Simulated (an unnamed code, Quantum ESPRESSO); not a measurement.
# Gate doping of 1T-SrClBr, 1 layer, part 2 of 7

How rigid are the bands of 1T-SrClBr, 1 layer under field-effect doping?

Quantum ESPRESSO 7.5; plane-wave DFT, LDA, GBRV ultrasoft pseudopotentials; geometry by the unnamed code with PAW datasets.

So far: The structure; Geometry from the unnamed code.

## (3) Ground state: neutral sheet, no gate

The neutral sheet is the reference for densities and bands.

Level of this step: plane-wave DFT, LDA, GBRV ultrasoft pseudopotentials (Quantum ESPRESSO 7.5).

File g0.in:

```
&control
  prefix = 'g0'
  outdir = './out'
  pseudo_dir = './pseudo'
  calculation = 'scf'
  tprnfor = .true.
  tefield = .true.
  dipfield = .true.
/
&system
  ibrav = 0
  nat = 3
  ntyp = 3
  ecutwfc = 40
  ecutrho = 200
  occupations = 'smearing'
  smearing = 'fd'
  degauss = 0.004
  edir = 3
  emaxpos = 0.214827
  eopreg = 0.01
  eamp = 0.0
  nbnd = 18
/
&electrons
  conv_thr = 1e-07
  mixing_beta = 0.4
  electron_maxstep = 120
  mixing_mode = 'local-TF'
/
ATOMIC_SPECIES
  Br  79.9040  br_lda_v1.4.uspp.F.UPF
  Sr  87.6200  sr_lda_v1.uspp.F.UPF
  Cl  35.4500  cl_lda_v1.4.uspp.F.UPF
CELL_PARAMETERS angstrom
  4.51830400455437 -0.00000000000000 0.00000000000000
  -2.25915200227719 3.91296604996505 0.00000000000000
  0.00000000000000 0.00000000000000 25.57012226010000
ATOMIC_POSITIONS crystal
  Br  0.666666666667 0.333333333333 0.442175475011
  Sr  -0.000000000000 -0.000000000000 0.505378900399
  Cl  0.333333333333 0.666666666667 0.558326433491
K_POINTS automatic
  12 12 1 0 0 0
```

Run with:

```console
$ OMP_NUM_THREADS=1 mpirun -n 4 pw.x -nk 4 -in g0.in > g0.out
```

The log of the run:

```text
Program PWSCF v.7.5 starts
[citation notice left out]

     Parallel version (MPI & OpenMP), running on       4 processor cores
     Number of MPI processes:                 4
     Threads/MPI process:                     1

     MPI processes distributed on     1 nodes
[...]
Current dimensions of program PWSCF are:
     Max number of different atomic species (ntypx) = 10
     Max number of k-points (npk) =  40000
     Max angular momentum in pseudopotentials (lmaxx) =  4
     Presently no symmetry can be used with electric field

     K-points division:     npool     =       4
     Subspace diagonalization in iterative solution of the eigenvalue problem:
     a serial algorithm will be used

     G-vector sticks info
     --------------------
     sticks:   dense  smooth     PW     G-vecs:    dense   smooth      PW
     Sum        1015     805    253               145591   104331   18217

     Using Slab Decomposition

     bravais-lattice index     =            0
     lattice parameter (alat)  =       8.5384  a.u.
     unit-cell volume          =    3050.7803 (a.u.)^3
     number of atoms/cell      =            3
     number of atomic types    =            3
     number of electrons       =        24.00
     number of Kohn-Sham states=           18
     kinetic-energy cutoff     =      40.0000  Ry
     charge density cutoff     =     200.0000  Ry
     scf convergence threshold =      1.0E-07
     mixing beta               =       0.4000
     number of iterations used =            8  local-TF  mixing
     Exchange-correlation=  SLA  PZ   NOGX NOGC
                           (   1   1   0   0   0   0   0)

     celldm(1)=   8.538357  celldm(2)=   0.000000  celldm(3)=   0.000000
     celldm(4)=   0.000000  celldm(5)=   0.000000  celldm(6)=   0.000000

     crystal axes: (cart. coord. in units of alat)
               a(1) = (   1.000000  -0.000000   0.000000 )
               a(2) = (  -0.500000   0.866025   0.000000 )
               a(3) = (   0.000000   0.000000   5.659230 )

     reciprocal axes: (cart. coord. in units 2 pi/alat)
               b(1) = (  1.000000  0.577350 -0.000000 )
               b(2) = (  0.000000  1.154701 -0.000000 )
               b(3) = ( -0.000000 -0.000000  0.176702 )

     PseudoPot. # 1 for Br read from file:
     ./pseudo/br_lda_v1.4.uspp.F.UPF
     Pseudo is Ultrasoft + core correction, Zval =  7.0
     Generated by new atomic code, or converted to UPF format
     Using radial grid of  879 points,  6 beta functions with:
                l(1) =   0
                l(2) =   0
                l(3) =   1
                l(4) =   1
                l(5) =   2
                l(6) =   2
     Q(r) pseudized with  8 coefficients,  rinner =    1.100   1.100   1.100
                                                       1.100   1.100

     PseudoPot. # 2 for Sr read from file:
     ./pseudo/sr_lda_v1.uspp.F.UPF
     Pseudo is Ultrasoft + core correction, Zval = 10.0
     Generated by new atomic code, or converted to UPF format
     Using radial grid of  883 points,  6 beta functions with:
                l(1) =   0
                l(2) =   0
                l(3) =   1
                l(4) =   1
                l(5) =   2
                l(6) =   2
     Q(r) pseudized with  6 coefficients,  rinner =    1.400   1.400   1.400
                                                       1.400   1.400

     PseudoPot. # 3 for Cl read from file:
     ./pseudo/cl_lda_v1.4.uspp.F.UPF
     Pseudo is Ultrasoft + core correction, Zval =  7.0
     Generated by new atomic code, or converted to UPF format
     Using radial grid of  909 points,  6 beta functions with:
                l(1) =   0
                l(2) =   0
                l(3) =   1
                l(4) =   1
                l(5) =   2
                l(6) =   2
     Q(r) pseudized with  8 coefficients,  rinner =    1.300   1.300   1.300
                                                       1.300   1.300

     atomic species   valence    mass     pseudopotential
     Br                7.00    79.90400     Br( 1.00)
     Sr               10.00    87.62000     Sr( 1.00)
     Cl                7.00    35.45000     Cl( 1.00)

     No symmetry found

   Cartesian axes

     site n.     atom                  positions (alat units)
         1        Br     tau(   1) = (   0.5000000   0.2886751   2.5023728  )
         2        Sr     tau(   2) = (   0.0000000   0.0000000   2.8600555  )
         3        Cl     tau(   3) = (  -0.0000000   0.5773503   3.1596978  )

     number of k points=    74  Fermi-Dirac smearing, width (Ry)=  0.0040
                       cart. coord. in units 2pi/alat
        k(    1) = (   0.0000000   0.0000000   0.0000000), wk =   0.0138889
        k(    2) = (   0.0000000   0.0962250   0.0000000), wk =   0.0277778
        k(    3) = (   0.0000000   0.1924501   0.0000000), wk =   0.0277778
        k(    4) = (   0.0000000   0.2886751   0.0000000), wk =   0.0277778
        k(    5) = (   0.0000000   0.3849002   0.0000000), wk =   0.0277778
        k(    6) = (   0.0000000   0.4811252   0.0000000), wk =   0.0277778
        k(    7) = (   0.0000000  -0.5773503   0.0000000), wk =   0.0138889
        k(    8) = (   0.0833333   0.0481125   0.0000000), wk =   0.0277778
        k(    9) = (   0.0833333   0.1443376   0.0000000), wk =   0.0277778
        k(   10) = (   0.0833333   0.2405626   0.0000000), wk =   0.0277778
[...]
k(   74) = (  -0.5000000  -0.8660254   0.0000000), wk =   0.0138889

     Dense  grid:   145591 G-vectors     FFT dimensions: (  40,  40, 225)

     Smooth grid:   104331 G-vectors     FFT dimensions: (  36,  36, 200)

     Initial potential from superposition of free atoms

     starting charge      23.9729, renormalised to      24.0000

     negative rho (up, down):  7.854E-02 0.000E+00

     Adding external electric field

     Computed dipole along edir(3) :
        Dipole                0.0039 Ry au,          0.0099 Debye
        Dipole field          0.0000 Ry au,

        Potential amp.       -0.0015 Ry
        Total length         47.8373 bohr

     Starting wfcs are   21 randomized atomic wfcs

     Self-consistent Calculation

     iteration #  1     ecut=    40.00 Ry     beta= 0.40
     Davidson diagonalization with overlap
     ethr =  1.00E-02,  avg # of iterations =  4.0

[...]
Dipole               -0.1529 Ry au,         -0.3887 Debye
[...]
total energy              =    -150.54274832 Ry
     estimated scf accuracy    <       0.00095404 Ry

     iteration #  6     ecut=    40.00 Ry     beta= 0.40
[...]
negative rho (up, down):  8.192E-02 0.000E+00

[...]
Dipole               -0.1216 Ry au,         -0.3090 Debye
[...]
total energy              =    -150.54266028 Ry
     estimated scf accuracy    <       0.00079774 Ry

     iteration #  7     ecut=    40.00 Ry     beta= 0.40
[...]
negative rho (up, down):  8.054E-02 0.000E+00

[...]
Dipole               -0.0117 Ry au,         -0.0298 Debye
[...]
total energy              =    -150.54251009 Ry
     estimated scf accuracy    <       0.00045951 Ry

     iteration #  8     ecut=    40.00 Ry     beta= 0.40
[...]
negative rho (up, down):  8.063E-02 0.000E+00

[...]
Dipole               -0.0059 Ry au,         -0.0151 Debye
[...]
total energy              =    -150.54252293 Ry
     estimated scf accuracy    <       0.00020033 Ry

     iteration #  9     ecut=    40.00 Ry     beta= 0.40
[...]
negative rho (up, down):  8.038E-02 0.000E+00

[...]
Dipole                0.0207 Ry au,          0.0526 Debye
[...]
total energy              =    -150.54249946 Ry
     estimated scf accuracy    <       0.00011611 Ry

     iteration # 10     ecut=    40.00 Ry     beta= 0.40
[...]
negative rho (up, down):  8.040E-02 0.000E+00

[...]
Dipole                0.0473 Ry au,          0.1202 Debye
[...]
total energy              =    -150.54249972 Ry
     estimated scf accuracy    <       0.00005792 Ry

     iteration # 11     ecut=    40.00 Ry     beta= 0.40
[...]
negative rho (up, down):  8.062E-02 0.000E+00

[...]
Dipole                0.0686 Ry au,          0.1743 Debye
[...]
total energy              =    -150.54251054 Ry
     estimated scf accuracy    <       0.00003651 Ry

     iteration # 12     ecut=    40.00 Ry     beta= 0.40
[...]
negative rho (up, down):  8.092E-02 0.000E+00

[...]
Dipole                0.0679 Ry au,          0.1726 Debye
[...]
total energy              =    -150.54250914 Ry
     estimated scf accuracy    <       0.00000935 Ry

     iteration # 13     ecut=    40.00 Ry     beta= 0.40
[...]
negative rho (up, down):  8.051E-02 0.000E+00

[...]
Dipole                0.0729 Ry au,          0.1854 Debye
[...]
total energy              =    -150.54251483 Ry
     estimated scf accuracy    <       0.00000333 Ry

     iteration # 14     ecut=    40.00 Ry     beta= 0.40
[...]
negative rho (up, down):  8.027E-02 0.000E+00

[...]
Dipole                0.0726 Ry au,          0.1846 Debye
[...]
total energy              =    -150.54251446 Ry
     estimated scf accuracy    <       0.00000056 Ry

     iteration # 15     ecut=    40.00 Ry     beta= 0.40
[...]
negative rho (up, down):  8.010E-02 0.000E+00

[...]
Dipole                0.0740 Ry au,          0.1880 Debye
[...]
total energy              =    -150.54251431 Ry
     estimated scf accuracy    <       0.00000020 Ry

     iteration # 16     ecut=    40.00 Ry     beta= 0.40
[...]
negative rho (up, down):  8.010E-02 0.000E+00

[...]
Dipole                0.0733 Ry au,          0.1862 Debye
[...]
End of self-consistent calculation

          k = 0.0000 0.0000 0.0000 ( 13135 PWs)   bands (ev):

   -38.2757 -20.5074 -20.2825 -20.2825 -18.2438 -17.6711  -7.0543  -6.8089
    -6.8089  -5.7398  -5.6285  -5.6285  -0.6006   0.6234   0.6234   0.8992
     1.3810   1.7912

          k = 0.0000 0.0962 0.0000 ( 13063 PWs)   bands (ev):

   -38.2752 -20.4993 -20.3080 -20.2847 -18.2152 -17.6803  -7.0397  -6.8339
    -6.7992  -5.7569  -5.6677  -5.6496  -0.4452   0.5024   0.7032   0.9660
     1.3681   1.8604

          k = 0.0000 0.1925 0.0000 ( 13085 PWs)   bands (ev):

   -38.2741 -20.4790 -20.3716 -20.2908 -18.1468 -17.6998  -7.0279  -6.8673
    -6.7733  -5.9271  -5.7049  -5.6413  -0.0931   0.3966   0.9279   1.0502
     1.3480   2.0611

          k = 0.0000 0.2887 0.0000 ( 13059 PWs)   bands (ev):

   -38.2725 -20.4840 -20.4171 -20.2991 -18.0828 -17.7052  -7.0920  -6.8401
    -6.7400  -6.0959  -5.7750  -5.6340   0.0173   0.6685   1.2168   1.2573
     1.3879   2.6237

          k = 0.0000 0.3849 0.0000 ( 13025 PWs)   bands (ev):

   -38.2709 -20.5500 -20.3932 -20.3073 -18.0614 -17.6756  -7.2090  -6.7879
    -6.7095  -6.1600  -5.8390  -5.6825  -0.0673   1.0806   1.4003   1.6309
     1.6568   2.7507

          k = 0.0000 0.4811 0.0000 ( 13031 PWs)   bands (ev):

   -38.2697 -20.6016 -20.3677 -20.3134 -18.0704 -17.6334  -7.3172  -6.7383
    -6.6894  -6.1472  -5.8817  -5.7564  -0.1462   1.2859   1.7055   1.9297
     1.9582   2.8723

[...]
the Fermi energy is    -4.2552 ev

!    total energy              =    -150.54251433 Ry
     estimated scf accuracy    <       0.00000003 Ry
     smearing contrib. (-TS)   =      -0.00000000 Ry
     internal energy E=F+TS    =    -150.54251433 Ry

     The total energy is F=E-TS. E is the sum of the following terms:
     one-electron contribution =    -664.00777099 Ry
     hartree contribution      =     333.13668962 Ry
     xc contribution           =     -53.45985864 Ry
     ewald contribution        =     233.78840358 Ry
     electric field correction =       0.00002211 Ry

     convergence has been achieved in  16 iterations

     negative rho (up, down):  8.010E-02 0.000E+00

     Forces acting on atoms (cartesian axes, Ry/au):

     atom    1 type  1   force =     0.00000012    0.00000003    0.01483683
     atom    2 type  2   force =     0.00000011    0.00000015   -0.00111168
     atom    3 type  3   force =    -0.00000023   -0.00000018   -0.01372516

     Total force =     0.020242     Total SCF correction =     0.000308

[...]
=------------------------------------------------------------------------------=
   JOB DONE.
=------------------------------------------------------------------------------=
[key lines of the parts left out:]
Dipole field          0.0003 Ry au,
```

Numbers from this step:

* free energy: -2048.2353 eV
* Fermi energy: -4.255 eV
* dipole along the normal: 0.03877 e·Å
* valence top, on the run's zero: -5.626 eV
* conduction bottom, on the run's zero: -0.6006 eV
* gap by band count: 5.025 eV

The run needed 16 iterations to bring the estimated error under 1e-07 Ry.

## (4) Valence density

plot_num = 0 writes the valence density.

File g0.rho.in:

```
&inputpp
  prefix = 'g0'
  outdir = './out'
  filplot = 'g0.rho.dat'
  plot_num = 0
/
```

Run with:

```console
$ OMP_NUM_THREADS=1 mpirun -n 4 pp.x -in g0.rho.in > g0.rho.out
```

The log of the run:

```text
[banner, memory and clock lines left out]
Program POST-PROC v.7.5 starts

          URL

     ./out/g0.save/

     IMPORTANT: XC functional enforced from input :
     Exchange-correlation= PZ
                           (   1   1   0   0   0   0   0)
     Any further DFT definition will be discarded
     Please, verify this is what you really want

     negative rho (up, down):  8.010E-02 0.000E+00

     Adding external electric field

     Computed dipole along edir(3) :
        Dipole                0.0733 Ry au,          0.1862 Debye
        Dipole field          0.0003 Ry au,

        Potential amp.       -0.0289 Ry
        Total length         47.8373 bohr

     Calling punch_plot, plot_num =   0
     Writing data to file  g0.rho.dat
     Message from routine chdens:
     namelist plot not found or invalid, exiting
```

Numbers from this step:

```
electrons by integration : 24.00 e
```

Mean over planes. Valence density, planar mean against z:

```
z (Å)  valence density, planar mean (e/Å³)
    6                                    0
    8                               5.1e-5
   10                               0.0298
   12                                0.241
   14                                0.308
   16                              0.00583
   18                               8.6e-6
```

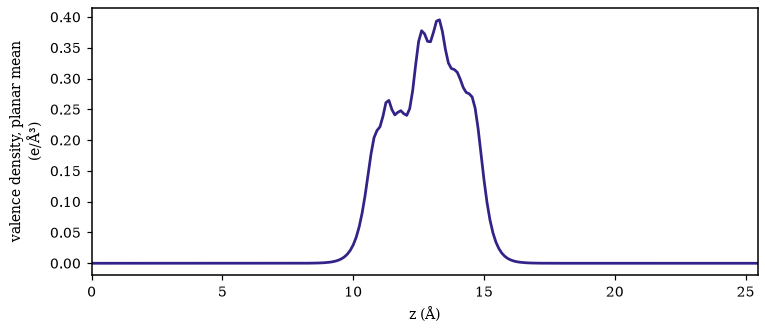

Valence density, planar mean against z.

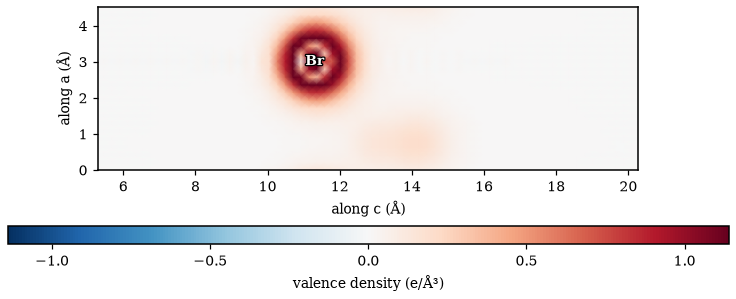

Valence density in the ca plane at fractional y = 0.333, with atoms of Br within 0.2 Å of it. It is the smooth field of the valence electrons, not physical close to the nuclei. The far vacuum is left out of the map.

## (5) Potential by pp.x

The neutral sheet's potential is written as the reference.

File g0.pot.in:

```
&inputpp
  prefix = 'g0'
  outdir = './out'
  filplot = 'g0.pot.dat'
  plot_num = 11
/
```

Run with:

```console
$ OMP_NUM_THREADS=1 mpirun -n 4 pp.x -in g0.pot.in > g0.pot.out
```

(Part 2 of 7 ends here.)

[Logs are printed without paths, hosts, clocks, repeated set-up lines and the standing remarks that a program may print on its own settings, such as how far it seeks lower states.]

[Hosts, paths, dates, database ids (printed as entryN), source tags and the programs' standing remarks are cut or masked in the printed files.]

[Maps of the electrostatic potential energy from the unnamed code leave out the sawtooth potential of an applied field or a dipole correction, so their vacuum need not be flat; planar profiles and work functions include it.]
